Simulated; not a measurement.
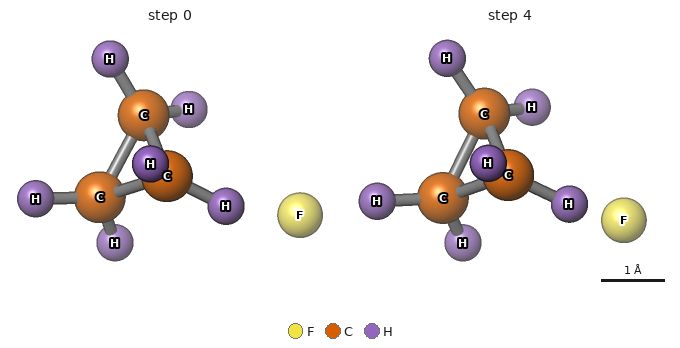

The structure of C3H6F (charge −1) (coarse preliminary run) before (left) and after (right) a relaxation, at one scale.

Style: ball-and-stick. Shown at a tilt.

The calculation used an electronic-structure code, RKS PBE-D4/def2-SVPD. (force threshold 0.03 eV/Å; at most 250 steps)

Summarise the run.

Answer. The energy falls by 0.084 eV in 4 geometry steps. Largest force component: 0.88 eV/Å at the start, 0.013 eV/Å at the end. The F atom moves most after the best rigid fit: 0.27 Å. By element the largest moves are F 0.27 Å, H 0.13 Å, C 0.06 Å. Near-neighbour distances that change, for instance: C–H 1.083 → 1.103 Å, C–C 1.494 → 1.511 Å. Bond angles that change, for instance: H–C–H 116.1° → 119.3°, H–C–H 115.9° → 118.3°, H–C–H 114.7° → 116.8°. The run took 4.6 s on 4 threads of Intel Xeon Platinum 8488C (shared host).

Limits of the set-up: the start holds two separate molecules, 2.3 Å apart at their closest, whose relative position is a soft coordinate.
